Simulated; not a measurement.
# B3Ir: candidate structures, part 2 of 3

Which of 2 starting structures gives the lowest energy for B3Ir? Each is relaxed alike.

DFT PBE, scalar-relativistic, plane waves, PAW. Earlier steps stand in the parts before.

**4. Full relaxation (candidate A)**

input.yaml reads:

```yaml
crystal:
  lattice:
    - [-1.6111771025, 1.6111771025, 3.2508822468]
    - [1.6111771025, -1.6111771025, 3.2508822468]
    - [1.6111771025, 1.6111771025, -3.2508822468]
  atoms:
    - { symbol: B, position: [0.5, 0.5, 0.0] }
    - { symbol: B, position: [0.25, 0.75, 0.5] }
    - { symbol: B, position: [0.75, 0.25, 0.5] }
    - { symbol: Ir, position: [0.0, 0.0, 0.0] }
basis:
  ecutwfc: 420
kpoints:
  mp_grid: { grid: [20, 20, 20] }
hamiltonian:
  xc: pbe
scf:
  occupations: { method: gaussian, width: 0.1 }
output:
  forces: true
  stress: true
  eigenvalues: true
relax:
  adjacent_minimum: "off"
  f_tol: 0.01
  max_steps: 80
  cell: { stress_tol: 0.05 }
```

Run with:

```sh
$ dft run input.yaml --threads 1 --pin off --max-ram 2560MiB --backend cpu --events-out ev --progress --plain --runs-dir out
```

The program printed (excerpt; [...] marks lines left out):

```text
Warning: RAYON_NUM_THREADS=1 ignored (pool sized by the plan → 1); use --threads N
[...]
Pseudopotentials: kind: paw
Pseudopotential: B, paw, valence charge 3, recommended cutoff 420 eV (normal), B.paw
Pseudopotential: Ir, paw, valence charge 17, recommended cutoff 420 eV (normal), Ir.paw
Functional definition: PBE
[...]
Crystal: 4 atoms, lattice volume = 33.756 Å³
[...]
  cell:  # Å, volume = 33.7220 Å³
    - [-1.610241907166513, 1.610241907166513, 3.25140579928385]
    - [1.610241907166513, -1.610241907166513, 3.25140579928385]
    - [1.610241907166513, 1.610241907166513, -3.25140579928385]
  atoms:
    - { symbol: B, position: [0.49999999999999994, 0.49999999999999994, 4.9611936348825783e-36] }
    - { symbol: B, position: [0.25, 0.7499999999999999, 0.5] }
    - { symbol: B, position: [0.7499999999999999, 0.25, 0.5] }
    - { symbol: Ir, position: [-7.470973944293765e-36, 3.326918084568317e-36, -4.144055859725448e-36] }
```

Run time: 62 s. Hardware: 1 thread of Intel Xeon Platinum 8375C at 2.90GHz (Ice Lake), shared host; peak memory 0.68 GiB.

Relaxation path:

| step | energy from step 1 (eV/cell) | largest force component (eV/Å) | pressure (GPa) | volume (Å³) |
| --- | --- | --- | --- | --- |
| 1 | 0.0000 | 0.0000 | -0.30 | 33.76 |
| 2 | -0.0001 | 0.0000 | 0.01 | 33.72 |
| 3 | 0.0000 | 0.0000 | 0.01 | 33.72 |

Step 1 is the start. Step 3 repeats the geometry before it on a plane-wave basis chosen anew for that cell, so its energy need not be comparable with the rows above.

Lengths and angles in the start's conventional setting:

|  | before | after | change |
| --- | --- | --- | --- |
| a (Å) | 3.222 | 3.220 | -0.1 % |
| b (Å) | 3.222 | 3.220 | -0.1 % |
| c (Å) | 6.502 | 6.503 | 0.0 % |
| volume (Å³/atom) | 8.44 | 8.43 | -0.1 % |
| shortest distance (Å) | 2.279 | 2.277 | -0.1 % |
| space group (0.01 Å) | I4/mmm | I4/mmm | same |

Forces and stress were held to the start's 16 operations: a distortion of lower symmetry was not tested.

**5. Candidate B: Cu3Au (L1_2) type (Pm-3m, No. 221)**

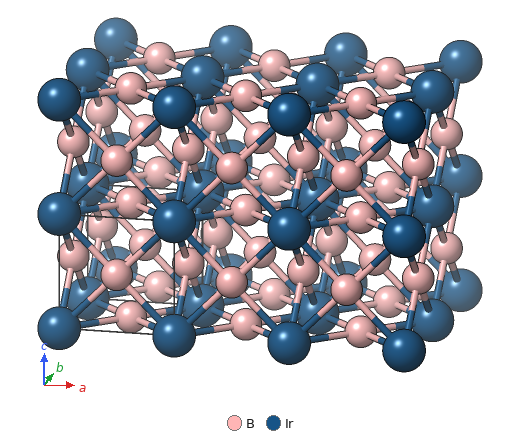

The start of candidate B, seen slightly off an axis (boron pink, iridium blue); 3×2×2 cells, with atoms on the faces drawn twice.

```
B Ir
1.0
     3.17791    0.00000    0.00000
     0.00000    3.17791    0.00000
     0.00000    0.00000    3.17791
B Ir
3 1
Direct
  0.00000 0.50000 0.50000
  0.50000 0.00000 0.50000
  0.50000 0.50000 0.00000
  0.00000 0.00000 0.00000
```

**6. Quick check of gap, pressure and forces (candidate B)**

input.yaml reads:

```yaml
crystal:
  lattice:
    - [3.1779102734, 0.0, 0.0]
    - [0.0, 3.1779102734, 0.0]
    - [0.0, 0.0, 3.1779102734]
  atoms:
    - { symbol: B, position: [0.0, 0.5, 0.5] }
    - { symbol: B, position: [0.5, 0.0, 0.5] }
    - { symbol: B, position: [0.5, 0.5, 0.0] }
    - { symbol: Ir, position: [0.0, 0.0, 0.0] }
basis:
  ecutwfc: 420
kpoints:
  mp_grid: { grid: [6, 6, 6] }
hamiltonian:
  xc: pbe
scf:
  occupations: { method: gaussian, width: 0.1 }
  lower_state_search: "off"
output:
  forces: true
  stress: true
  eigenvalues: true
```

Run with:

```sh
$ dft run input.yaml --threads 1 --pin off --max-ram 2560MiB --backend cpu --events-out ev --progress --plain --runs-dir out
```

The program printed (excerpt; [...] marks lines left out):

```text
[...]
SCF converged after 6 iterations
Free energy (F): -12398.825384 eV
[...]
E sigma→0 (E₀):  -12398.820923 eV
Entropy (-TS):   -0.008921 eV (-2.230 meV/atom)
Fermi energy:    20.065007 eV
[...]
--- Forces (eV/Å), atoms counted from 1 ---
  atom   1  B      0.00000000     0.00000000    -0.00000000
  atom   2  B      0.00000000    -0.00000000     0.00000000
  atom   3  B      0.00000000     0.00000000     0.00000000
[...]
--- Stress (GPa, compression-positive) ---
       18.438217       0.000000       0.000000
        0.000000      18.438217       0.000000
        0.000000      -0.000000      18.438217
  P = ⅓ Tr σ = 18.4382 GPa (184.382 kbar)
--- Band table (eV; the first three rows and the last of 20) ---
  k-point 0: bands = ["-73.5770", "-30.5748", "-30.5748", "-30.5748", "3.3281", "11.6122", "11.6122", "14.7350", "14.7350", "14.7350", "16.1652", "16.1652", "16.1652", "22.4647", "22.4647", "22.4647", "23.4371"]
[...]
```

Wall time 0.86 s (1 thread of Intel Xeon Platinum 8375C at 2.90GHz (Ice Lake), shared host); peak memory 0.34 GiB.

The probe gives pressure 18.4 GPa, largest force 0.00 eV/Å, gap on this mesh none (metal). With stress or forces this large, a rough relaxation on a coarse mesh goes ahead of the careful one.

**7. Coarse relaxation (candidate B)**

input.yaml: that of step 6 with these lines changed.

```diff
@@ -23 +23,6 @@
   eigenvalues: true
+relax:
+  adjacent_minimum: "off"
+  f_tol: 0.04
+  max_steps: 70
+  cell: { stress_tol: 0.4 }
```

Run with:

```sh
$ dft run input.yaml --threads 1 --pin off --max-ram 2560MiB --backend cpu --events-out ev --progress --plain --runs-dir out
```

The program printed:

```text
Warning: RAYON_NUM_THREADS=1 ignored (pool sized by the plan → 1); use --threads N
[... 9 set-up lines as earlier in the session ...]
Crystal: 4 atoms, lattice volume = 32.094 Å³
Basis set: ecut = 420 eV, 619 PW (Γ), exchange–correlation on 48×48×48 points (8 copies of the dense FFT grid, shifted against one another)
Bands: 17, of which v1, the nominal top of the filled ones, is band 13 counted from 1 (12 counted from 0)
Symmetry: 48 space group operations
Space group: Pm-3m (ITA 221), of the structure as read, at distance tolerance 3.2e-5 Å
k-points: 20 of 216
[... 8 set-up lines as earlier in the session ...]
SCF iter   1: F=—  HF=-12398.827807 eV  |F-HF|=—  |Δ(HF+E_count)|=         —  Δρ=8.85e-3  dr2=8.96e-3  ethr=1.77e-3  ⟨swp⟩=5.2  Hψ=1550  notcnv=0
preconditioner: auto → none  [metal: Δε(μ)=0.069 eV  Ē_g=9.594 eV  σ=0.100 eV  W_gap=0.37  n_scr=6 (ndim 8)  ℏωp=27.8 eV  f_vac=0.000  D(μ)=1.70/eV (n_scr^D=18)  sad-step TF]
SCF iter   2: F=—  HF=-12398.826358 eV  |F-HF|=—  |Δ(HF+E_count)|=   1.45e-3  Δρ=5.00e-3  dr2=3.35e-3  ethr=3.45e-5  ⟨swp⟩=1.2  Hψ=512  notcnv=0
SCF iter   3: F=—  HF=-12398.825380 eV  |F-HF|=—  |Δ(HF+E_count)|=   9.79e-4  Δρ=3.46e-4  dr2=3.61e-5  ethr=1.29e-5  ⟨swp⟩=2.2  Hψ=490  notcnv=0
SCF iter   4: F=—  HF=-12398.825385 eV  |F-HF|=—  |Δ(HF+E_count)|=   5.02e-6  Δρ=1.27e-4  dr2=2.24e-6  ethr=1.39e-7  ⟨swp⟩=2.1  Hψ=507  notcnv=0
iter 5 did not close the SCF: its close was put off for the readings that it lacked (scf_convergence_deferred on its scf_iter line)
SCF iter   5: F=-12398.825384 eV  HF=-12398.825384 eV  |F-HF|=3.94e-8  |Δ(HF+E_count)|=   7.89e-7  Δρ=2.58e-5  dr2=5.38e-8  ethr=8.62e-9  ⟨swp⟩=2.2  Hψ=467  notcnv=0
SCF iter   6: F=-12398.825384 eV  HF=-12398.825384 eV  |F-HF|=1.22e-9  |Δ(HF+E_count)|=   2.64e-8  Δρ=3.69e-6  dr2=1.54e-9  ethr=2.07e-10  ⟨swp⟩=2.5  Hψ=1051  notcnv=0
SCF 1 converged in 6 iterations: F = -12398.825384 eV  dr2 = 1.54e-9
relax step   1: F+E_penalty+E_count = -12398.82538377 eV  Δ(F+E_penalty+E_count) = +0.000e0 eV  max|allowed force component| = 3.714e-30 eV/Å  Δτ_max = 0.0000 Å  P = +18.438 GPa  Ω = 32.094 Å³  (6 SCF iters, dr2 threshold 1.00e-7 eV, accepted)
Crystal: 4 atoms, lattice volume = 33.799 Å³
Basis set: ecut = 420 eV, 691 PW (Γ), exchange–correlation on 48×48×48 points (8 copies of the dense FFT grid, shifted against one another)
[... 2 set-up lines as earlier in the session ...]
iter 1 solved again at ethr=8.01e-5 eV; its pass at ethr=3.10e-3 eV (dr2=2.08e-2 eV) is discarded
SCF iter   1: F=—  HF=-12398.929290 eV  |F-HF|=—  |Δ(HF+E_count)|=         —  Δρ=6.19e-3  dr2=2.09e-2  ethr=8.01e-5  ⟨swp⟩=1.0  Hψ=2055  notcnv=0
preconditioner: auto → none  [insulator: Δε(μ)=0.118 eV  Ē_g=9.144 eV  σ=0.100 eV  W_gap=0.56  n_scr=6 (ndim 8)  ℏωp=27.1 eV  f_vac=0.000  D(μ)=1.58/eV (n_scr^D=18)  ε∞_Penn≈9.8]
SCF iter   2: F=—  HF=-12398.924997 eV  |F-HF|=—  |Δ(HF+E_count)|=   4.29e-3  Δρ=1.60e-3  dr2=7.46e-4  ethr=8.01e-5  ⟨swp⟩=2.1  Hψ=441  notcnv=0
SCF iter   3: F=—  HF=-12398.924766 eV  |F-HF|=—  |Δ(HF+E_count)|=   2.31e-4  Δρ=3.87e-4  dr2=2.82e-5  ethr=2.87e-6  ⟨swp⟩=2.3  Hψ=483  notcnv=0
SCF iter   4: F=—  HF=-12398.924761 eV  |F-HF|=—  |Δ(HF+E_count)|=   4.98e-6  Δρ=5.72e-5  dr2=5.64e-7  ethr=1.08e-7  ⟨swp⟩=2.2  Hψ=509  notcnv=0
iter 5 did not close the SCF: its close was put off for the readings that it lacked (scf_convergence_deferred on its scf_iter line)
SCF iter   5: F=-12398.924761 eV  HF=-12398.924761 eV  |F-HF|=4.24e-10  |Δ(HF+E_count)|=   6.78e-8  Δρ=5.17e-6  dr2=2.66e-9  ethr=2.17e-9  ⟨swp⟩=2.2  Hψ=535  notcnv=0
SCF iter   6: F=-12398.924761 eV  HF=-12398.924761 eV  |F-HF|=9.09e-12  |Δ(HF+E_count)|=  9.50e-10  Δρ=5.10e-7  dr2=2.45e-11  ethr=1.02e-11  ⟨swp⟩=1.1  Hψ=1015  notcnv=0
SCF 2 converged in 6 iterations: F = -12398.924761 eV  dr2 = 2.45e-11
relax step   2: F+E_penalty+E_count = -12398.92476099 eV  Δ(F+E_penalty+E_count) = -9.938e-2 eV  max|allowed force component| = 4.314e-31 eV/Å  Δτ_max = 0.0000 Å  P = +1.564 GPa  Ω = 33.799 Å³  energy of the carried Pulay correction = -3.014e-3 eV  (6 SCF iters, dr2 threshold 4.00e-7 eV, accepted)
Crystal: 4 atoms, lattice volume = 33.966 Å³
iter 1 solved again at ethr=7.28e-7 eV; its pass at ethr=3.10e-3 eV (dr2=1.89e-4 eV) is discarded
SCF iter   1: F=—  HF=-12398.925386 eV  |F-HF|=—  |Δ(HF+E_count)|=         —  Δρ=6.02e-4  dr2=1.98e-4  ethr=7.28e-7  ⟨swp⟩=2.4  Hψ=1891  notcnv=0
preconditioner: auto → none  [metal: Δε(μ)=0.078 eV  Ē_g=9.079 eV  σ=0.100 eV  W_gap=0.41  n_scr=6 (ndim 8)  ℏωp=27.0 eV  f_vac=0.000  D(μ)=1.53/eV (n_scr^D=18)]
SCF iter   2: F=—  HF=-12398.925353 eV  |F-HF|=—  |Δ(HF+E_count)|=   3.30e-5  Δρ=1.55e-4  dr2=7.54e-6  ethr=7.28e-7  ⟨swp⟩=2.1  Hψ=441  notcnv=0
iter 3 did not close the SCF: its close was put off for the readings that it lacked (scf_convergence_deferred on its scf_iter line)
SCF iter   3: F=-12398.925350 eV  HF=-12398.925351 eV  |F-HF|=1.45e-7  |Δ(HF+E_count)|=   2.23e-6  Δρ=3.59e-5  dr2=2.52e-7  ethr=2.90e-8  ⟨swp⟩=2.4  Hψ=484  notcnv=0
iter 4 did not close the SCF: its close was put off for the readings that it lacked (scf_convergence_deferred on its scf_iter line)
SCF iter   4: F=-12398.925350 eV  HF=-12398.925350 eV  |F-HF|=9.33e-10  |Δ(HF+E_count)|=   4.31e-8  Δρ=4.99e-6  dr2=4.02e-9  ethr=9.69e-10  ⟨swp⟩=2.2  Hψ=509  notcnv=0
iter 5 did not close the SCF: its close was put off for the readings that it lacked (scf_convergence_deferred on its scf_iter line)
SCF iter   5: F=-12398.925350 eV  HF=-12398.925350 eV  |F-HF|=0.00e0  |Δ(HF+E_count)|=  9.64e-10  Δρ=4.26e-7  dr2=1.71e-11  ethr=1.54e-11  ⟨swp⟩=2.2  Hψ=543  notcnv=0
SCF iter   6: F=-12398.925350 eV  HF=-12398.925350 eV  |F-HF|=7.28e-12  |Δ(HF+E_count)|=  1.82e-12  Δρ=4.59e-8  dr2=1.92e-13  ethr=1.00e-12  ⟨swp⟩=1.0  Hψ=760  notcnv=0
SCF 3 converged in 6 iterations: F = -12398.925350 eV  dr2 = 1.92e-13
relax step   3: F+E_penalty+E_count = -12398.92535049 eV  Δ(F+E_penalty+E_count) = -5.895e-4 eV  max|allowed force component| = 2.679e-30 eV/Å  Δτ_max = 0.0000 Å  P = +0.122 GPa  Ω = 33.966 Å³  energy of the carried Pulay correction = -3.301e-3 eV  (6 SCF iters, dr2 threshold 4.00e-7 eV, accepted)
[... 1 set-up line as earlier in the session ...]
iter 1 solved again at ethr=3.35e-8 eV; its pass at ethr=3.10e-3 eV (dr2=8.70e-6 eV) is discarded
SCF iter   1: F=—  HF=-12398.929149 eV  |F-HF|=—  |Δ(HF+E_count)|=         —  Δρ=3.73e-4  dr2=2.62e-6  ethr=3.35e-8  ⟨swp⟩=3.0  Hψ=2428  notcnv=0
preconditioner: auto → none  [metal: Δε(μ)=0.072 eV  Ē_g=9.076 eV  σ=0.100 eV  W_gap=0.38  n_scr=6 (ndim 8)  ℏωp=27.0 eV  f_vac=0.000  D(μ)=1.54/eV (n_scr^D=18)]
SCF iter   2: F=—  HF=-12398.929191 eV  |F-HF|=—  |Δ(HF+E_count)|=   4.21e-5  Δρ=1.87e-4  dr2=5.98e-7  ethr=1.01e-8  ⟨swp⟩=2.0  Hψ=600  notcnv=0
SCF iter   3: F=—  HF=-12398.929203 eV  |F-HF|=—  |Δ(HF+E_count)|=   1.21e-5  Δρ=2.17e-5  dr2=2.56e-8  ethr=2.30e-9  ⟨swp⟩=2.0  Hψ=493  notcnv=0
iter 4 did not close the SCF: its close was put off for the readings that it lacked (scf_convergence_deferred on its scf_iter line)
SCF iter   4: F=-12398.929203 eV  HF=-12398.929203 eV  |F-HF|=2.29e-10  |Δ(HF+E_count)|=   1.52e-7  Δρ=1.73e-6  dr2=3.05e-10  ethr=9.85e-11  ⟨swp⟩=2.2  Hψ=591  notcnv=0
iter 5 did not close the SCF: its close was put off for the readings that it lacked (scf_convergence_deferred on its scf_iter line)
SCF iter   5: F=-12398.929203 eV  HF=-12398.929203 eV  |F-HF|=5.46e-12  |Δ(HF+E_count)|=  2.62e-10  Δρ=9.37e-8  dr2=1.08e-12  ethr=1.17e-12  ⟨swp⟩=2.1  Hψ=584  notcnv=0
SCF iter   6: F=-12398.929203 eV  HF=-12398.929203 eV  |F-HF|=3.64e-12  |Δ(HF+E_count)|=  1.82e-12  Δρ=1.85e-8  dr2=1.94e-14  ethr=1.00e-12  ⟨swp⟩=1.0  Hψ=760  notcnv=0
SCF 4 converged in 6 iterations: F = -12398.929203 eV  dr2 = 1.94e-14
relax step   4: F+E_penalty+E_count = -12398.92920307 eV  Δ(F+E_penalty+E_count) = -3.853e-3 eV  max|allowed force component| = 4.142e-30 eV/Å  Δτ_max = 0.0000 Å  P = +0.192 GPa  Ω = 33.966 Å³  stress off target by 1.92e-1 GPa  SCF on the basis re-selected at this cell (its energy is not comparable with the rows above)  (6 SCF iters)
basis re-selected at this cell: Δ(F+E_penalty+E_count) = -3.853e-3 eV, ΔP = +0.070 GPa vs the last step (what re-selecting the basis moved, of the pressure what is left beyond the Pulay correction that the steps carried, after the strain that the cell walked since its last selection, with what the two solves' SCF thresholds leave and, on support functions, any second-order correction that the steps lacked; it is no measure of the basis error at this ecutwfc). This SCF's stress stands 1.92e-1 GPa from its target on what of the cell is left free (relax.cell.stress_tol is 4.00e-1 GPa) and its largest allowed force component is 4.14e-30 eV/Å (relax.f_tol is 4.00e-2 eV/Å): within both
SCF converged after 6 iterations
Free energy (F): -12398.929203 eV
Harris-Foulkes:  -12398.929203 eV  (|F-HF|=3.64e-12)
Internal energy: -12398.921519 eV  (E = F + TS)
E sigma→0 (E₀):  -12398.925361 eV
Entropy (-TS):   -0.007684 eV (-1.921 meV/atom)
Fermi energy:    18.747993 eV
--- Per-component energies (eV) ---
  E_band       = -119.692248
  E_kinetic    = 766.025137
  E_local      = -1639.008482  (includes V_loc(G=0)·N_el)
  E_nonlocal   = 105.301710
  E_hartree    = 651.018615
  E_xc         = -363.614661
  E_vxc        = -413.869362  (∫ρ·V_xc dr)
  E_paw        = -9459.160803  (= ΣΔE_a)
  E_vpaw       = -240.178558  (= ΣTr[D̂ρ^β])
  E_aug_tail   = 0.000079  (compensation charges beyond the density's cutoff)
  E_ewald      = -2459.483115
  E_smearing   = -0.007684  (= −TS)
  E_closure    = -0.000000  (closes the sum)
  Σ components = -12398.929203   (vs F -12398.929203, Δ=0.00e0)
--- Forces (eV/Å), atoms counted from 1 ---
  atom   1  B      0.00000000     0.00000000     0.00000000
  atom   2  B     -0.00000000    -0.00000000     0.00000000
  atom   3  B      0.00000000    -0.00000000     0.00000000
  atom   4  Ir     0.00000000     0.00000000    -0.00000000
  max |Σ_I F_I| component: 4.47e-30 eV/Å
--- Stress (GPa, compression-positive) ---
        0.191781      -0.000000      -0.000000
       -0.000000       0.191781      -0.000000
       -0.000000      -0.000000       0.191781
  P = ⅓ Tr σ = 0.1918 GPa (1.918 kbar)
--- Band table (eV; the first three rows and the last of 20) ---
  k-point 0: bands = ["-74.7446", "-31.7102", "-31.7102", "-31.7102", "2.6719", "10.7877", "10.7877", "13.7425", "13.7425", "13.7425", "15.0763", "15.0763", "15.0763", "21.2042", "21.2042", "21.2042", "22.0401"]
  k-point 1: bands = ["-74.7441", "-31.7282", "-31.7083", "-31.7083", "3.0708", "10.0353", "10.8833", "12.8280", "12.8280", "13.8516", "15.1234", "15.9844", "15.9844", "19.9443", "21.8085", "21.8085", "22.3566"]
  k-point 2: bands = ["-74.7433", "-31.7641", "-31.7046", "-31.7046", "4.2084", "8.0759", "11.0930", "11.8396", "11.8396", "14.9537", "15.2196", "17.2256", "17.2256", "18.6116", "21.5771", "21.7773", "21.7773"]
  k-point 19: bands = ["-74.7393", "-31.7683", "-31.7683", "-31.7683", "8.9795", "8.9795", "8.9795", "10.5826", "12.3475", "12.3475", "12.3475", "16.5225", "16.5225", "19.5198", "21.3175", "21.3175", "21.3175"]
--- Relaxed structure (3 steps of the walk, 3 accepted, 1 SCFs on fresh bases) ---
  F+E_penalty+E_count = -12398.92920307 eV   max|allowed force component| = 4.142e-30 eV/Å   (the final SCF, on the basis selected at the relaxed cell)
  cell:  # Å, volume = 33.9661 Å³
    - [3.238533692022049, -7.222237291452134e-35, -1.1234591342258875e-33]
    - [-3.2901303216615278e-34, 3.238533692022049, 5.617295671129437e-35]
    - [-9.62964972193618e-35, 5.617295671129437e-35, 3.238533692022049]
  atoms:
    - { symbol: B, position: [7.930557099923579e-36, 0.5000000000000001, 0.5000000000000001] }
    - { symbol: B, position: [0.5000000000000001, -5.91832619397258e-37, 0.5000000000000001] }
    - { symbol: B, position: [0.5000000000000001, 0.5000000000000001, 1.7360423502317772e-36] }
    - { symbol: Ir, position: [-2.3278749696291138e-36, 9.8638769899535e-37, -1.5782203183916921e-37] }
```

Run time: 3.8 s. Hardware: 1 thread of Intel Xeon Platinum 8375C at 2.90GHz (Ice Lake), shared host; peak memory 0.35 GiB.

Step by step:

```csv
step,E - E(step 1) (eV/cell),largest force component (eV/Å),pressure (GPa),volume (Å³)
1,0.0000,0.0000,18.44,32.09
2,-0.0994,0.0000,1.56,33.80
3,-0.1000,0.0000,0.12,33.97
4,-0.1038,0.0000,0.19,33.97
```

Step 1 is the start. Step 4 repeats the geometry before it on a plane-wave basis chosen anew for that cell, so its energy need not be comparable with the rows above.

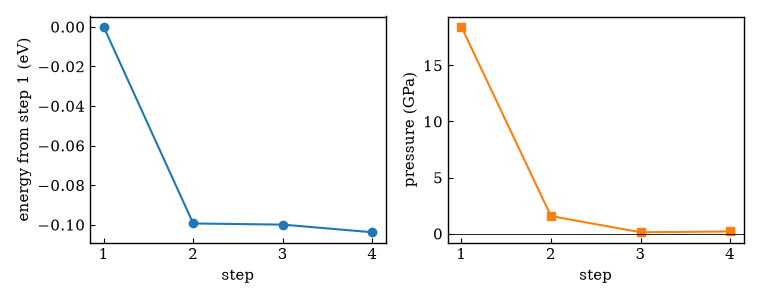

Energy and pressure along the relaxation.

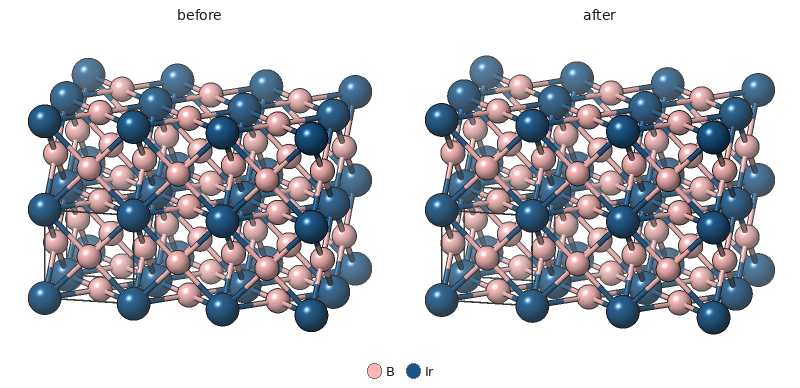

Before and after, at one scale. The change is too small to see at this scale.

|  | before | after | change |
| --- | --- | --- | --- |
| a (Å) | 3.178 | 3.239 | +1.9 % |
| b (Å) | 3.178 | 3.239 | +1.9 % |
| c (Å) | 3.178 | 3.239 | +1.9 % |
| volume (Å³/atom) | 8.02 | 8.49 | +5.8 % |
| shortest distance (Å) | 2.247 | 2.290 | +1.9 % |
| space group (0.01 Å) | Pm-3m | Pm-3m | same |

Forces and stress were held to the start's 48 operations: a distortion of lower symmetry was not tested.

(Continued in part 3 of 3.)
